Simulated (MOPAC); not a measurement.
# CH9FN2OSi2 (SMILES CO[SiH](N)[SiH](N)F) at PM6

What is the vertical ionisation energy of CH9FN2OSi2 at PM6? 

The calculation is run with MOPAC 23.2.5.

9 further runs of the same task are left out: 1 that didn't finish, 8 set aside as unsound or not needed.

## (1) The structure to begin with

CH9FN2OSi2: 16 atoms, total charge 0, spin state singlet. As SMILES, `CO[SiH](N)[SiH](N)F`. Geometry: optimised at PM6. This is one conformer, not always the lowest.

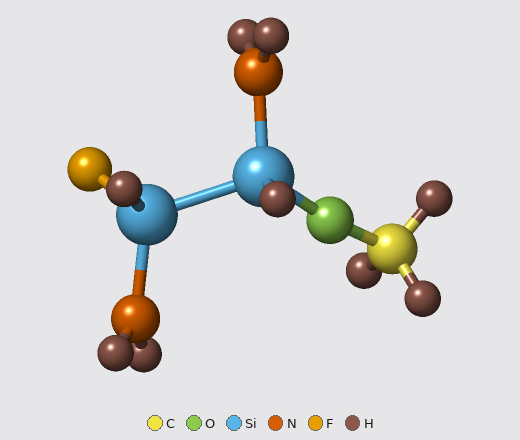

The structure, seen from a chosen angle (carbon yellow, oxygen green, silicon blue, nitrogen orange, fluorine amber, hydrogen brown).

## (2) Vibrational wavenumbers at PM6

The input, calc.mop:

```
FORCE THERMO(200,600,200) PM6 AUX(PRECISION=6) T=10M THREADS=1

CO[SiH](N)[SiH](N)F
C -0.662577 1 -1.900291 1 -1.941273 1
O -0.016891 1 -0.990141 1 -1.096612 1
Si 0.709569 1 0.158247 1 -0.314886 1
N 1.187398 1 1.578239 1 -1.166180 1
Si 0.002686 1 0.813849 1 1.461703 1
N -0.614264 1 -0.429835 1 2.485355 1
F -0.973102 1 2.072161 1 1.380598 1
H -0.293818 1 -2.904543 1 -1.687399 1
H -1.743551 1 -1.818267 1 -1.758720 1
H -0.415035 1 -1.639196 1 -2.979800 1
H 1.951033 1 -0.409810 1 0.245639 1
H 2.145639 1 1.853482 1 -1.335364 1
H 0.569425 1 2.237881 1 -1.617081 1
H 1.288471 1 1.246307 1 2.046389 1
H -1.502864 1 -0.895972 1 2.381403 1
H -0.162538 1 -0.756542 1 3.328318 1
```

Started as:

```sh
mopac calc.mop
```

calc.out:

```text
MOPAC v23.2.5
PM6 CALCULATION RESULTS
[...]
           Empirical Formula: C H9 N2 O Si2 F  =    16 atoms
      MOLECULAR POINT GROUP   :   C1
[...]
 DIPOLE           X         Y         Z       TOTAL
 POINT-CHG.    -2.400    -1.010    -2.364     3.517
 HYBRID        -0.448     0.775     1.255     1.542
 SUM           -2.848    -0.234    -1.109     3.065
          GRADIENT NORM =   0.07938
[...]
          ZERO POINT ENERGY      64.636 KCAL/MOL
[...]
 FREQUENCY            48.01         Si 5 -- N  6         +16.0% (808.7%)      0.4%
[...]
 FREQUENCY            55.62         C  1 -- H  9         +30.8% (966.1%)      2.9%
[...]
 FREQUENCY          2795.95         N  4 -- H 12         +55.5% ( 76.1%)     98.4%
[...]
 FREQUENCY          2799.82         N  6 -- H 16         +59.3% ( 78.7%)     98.6%
[...]
 FREQUENCY          2841.12         N  4 -- H 13         +52.2% ( 71.2%)     98.3%
[...]
 FREQUENCY          2845.72         N  6 -- H 15         +55.9% ( 73.6%)     98.5%
[...]
   TEMP. (K)   PARTITION FUNCTION   H.O.F.    ENTHALPY  HEAT CAPACITY ENTROPY
                                   KCAL/MOL   CAL/MOLE    CAL/K/MOL  CAL/K/MOL
 298.00  VIB.     0.1143D+05                  5748.2063    34.6243    37.8573
         ROT.     0.5397D+06                   888.2803     2.9808    29.2093
         INT.     0.6167D+10                  6636.4866    37.6051    67.0666
         TRA.     0.1606D+28                  1480.4672     4.9680    40.7244
         TOT.                     -204.973    8116.9537    42.5732   107.7910
 200.00  VIB.     0.4188D+03                  2779.9409    25.7098    25.8973
         ROT.     0.2967D+06                   596.1613     2.9808    28.0206
[...]
           FORCE CONSTANT IN CARTESIAN COORDINATES (Millidynes/A)
    ATOM   CHEMICAL       X               Y               Z
   NUMBER   SYMBOL  FORCE CONSTANT  FORCE CONSTANT  FORCE CONSTANT
      1       C        6.887436        6.214421        6.205621
      2       O        8.848351        1.120965        1.013846
      3      Si        6.449577        5.958018        3.640891
      4       N        2.519066        7.360889        4.771292
      5      Si        4.104634        6.446360        5.038841
      6       N        4.325007        7.637027        2.638446
      7       F        0.342144        1.223625        2.352867
      8       H        1.154209        2.546987        1.676380
      9       H        1.163629        0.577894        3.630895
     10       H        1.177449        3.188088        1.004606
[...]
 * JOB ENDED NORMALLY *
[...]
```

Wall time 1.3 s (1 thread of AMD EPYC 7R43 (Zen 3), shared host).

## (3) The doublet cation: the energy at PM6

The input, run.mop:

```
PM6 UHF 1SCF DOUBLET DISP CHARGE=1 AUX(PRECISION=6) T=10M THREADS=1
PM6 energy

C     -0.662577 +1    -1.900291 +1    -1.941273 +1
O     -0.016891 +1    -0.990141 +1    -1.096612 +1
Si     0.709569 +1     0.158247 +1    -0.314886 +1
N      1.187398 +1     1.578239 +1    -1.166180 +1
Si     0.002686 +1     0.813849 +1     1.461703 +1
N     -0.614264 +1    -0.429835 +1     2.485355 +1
F     -0.973102 +1     2.072161 +1     1.380598 +1
H     -0.293818 +1    -2.904543 +1    -1.687399 +1
H     -1.743551 +1    -1.818267 +1    -1.758720 +1
H     -0.415035 +1    -1.639196 +1    -2.979800 +1
H      1.951033 +1    -0.409810 +1     0.245639 +1
H      2.145639 +1     1.853482 +1    -1.335364 +1
H      0.569425 +1     2.237881 +1    -1.617081 +1
H      1.288471 +1     1.246307 +1     2.046389 +1
H     -1.502864 +1    -0.895972 +1     2.381403 +1
H     -0.162538 +1    -0.756542 +1     3.328318 +1
```

Started as:

```sh
mopac run.mop
```

run.out (excerpt; [...] marks lines left out):

```text
MOPAC v23.2.5
PM6 CALCULATION RESULTS
[...]
           Empirical Formula: C H9 N2 O Si2 F  =    16 atoms
      MOLECULAR POINT GROUP   :   C1
[...]
     SCF FIELD WAS ACHIEVED
[...]
                              SUM =        -23.64983 KCAL/MOL = FINAL HEAT OF FORMATION
          TOTAL ENERGY            =      -1509.84131 EV
          ELECTRONIC ENERGY       =      -5352.72381 EV
          CORE-CORE REPULSION     =       3842.88250 EV
          COSMO AREA              =        165.37 SQUARE ANGSTROMS
          COSMO VOLUME            =        161.20 CUBIC ANGSTROMS
          IONIZATION POTENTIAL    =         13.410639 EV
          ALPHA SOMO LUMO (EV)    =        -13.411 -5.051
          BETA  SOMO LUMO (EV)    =        -14.250 -7.698
          NO. OF ALPHA ELECTRONS  =         22
          NO. OF BETA  ELECTRONS  =         21
          MOLECULAR WEIGHT        =        140.2643         POINT GROUP:  C1
[...]
                             CARTESIAN COORDINATES
   1    C       -0.662577000    -1.900291000    -1.941273000
[...]
              NET ATOMIC CHARGES AND DIPOLE CONTRIBUTIONS
  ATOM NO.   TYPE          CHARGE      No. of ELECS.   s-Pop       p-Pop       d-Pop
    1          C          -0.111852        4.1119     1.10308     3.00877
    2          O          -0.419529        6.4195     1.61258     4.80695
    3         Si           0.579972        3.4200     1.02591     1.24472     1.14940
    4          N          -0.576706        5.5767     1.48858     4.08812
    5         Si           0.760823        3.2392     1.03641     1.14064     1.06213
    6          N          -0.592187        5.5922     1.48553     4.10666
    7          F          -0.306544        7.3065     1.93332     5.37322
    8          H           0.164215        0.8358     0.83579
    9          H           0.154680        0.8453     0.84532
   10          H           0.162199        0.8378     0.83780
   11          H           0.066857        0.9331     0.93314
   12          H           0.277282        0.7227     0.72272
[...]
 DIPOLE           X         Y         Z       TOTAL
 POINT-CHG.     2.702    -2.802    -0.205     3.898
 HYBRID        -1.544     0.738    -0.614     1.819
 SUM            1.157    -2.064    -0.819     2.504
[...]
 * JOB ENDED NORMALLY *
[...]
```

Wall time 0.08 s (1 thread of AMD EPYC 7R43 (Zen 3), shared host).

## (4) Summary of results

Level: PM6.

```
                                          quantity            value
                     run 2, PM6: heat of formation  -205.0 kcal/mol
            run 2, PM6: lowest harmonic wavenumber          48 cm⁻¹
           run 2, PM6: highest harmonic wavenumber        2846 cm⁻¹
                     run 2, PM6: zero-point energy     270.4 kJ/mol
                      doublet cation: total energy     -55.48564 Eh
        doublet cation: HOMO energy (over α and β)        -13.41 eV
        doublet cation: LUMO energy (over α and β)         -7.70 eV
                 doublet cation: heat of formation   -23.6 kcal/mol
                              doublet cation: ⟨S²⟩            0.758
vertical ionisation energy (to the doublet cation)         7.863 eV
```

What this shows: Removing an electron at fixed nuclei costs 7.86 eV (759 kJ/mol). All 42 modes (run 2, PM6) are real, so the shape is a minimum at this level.
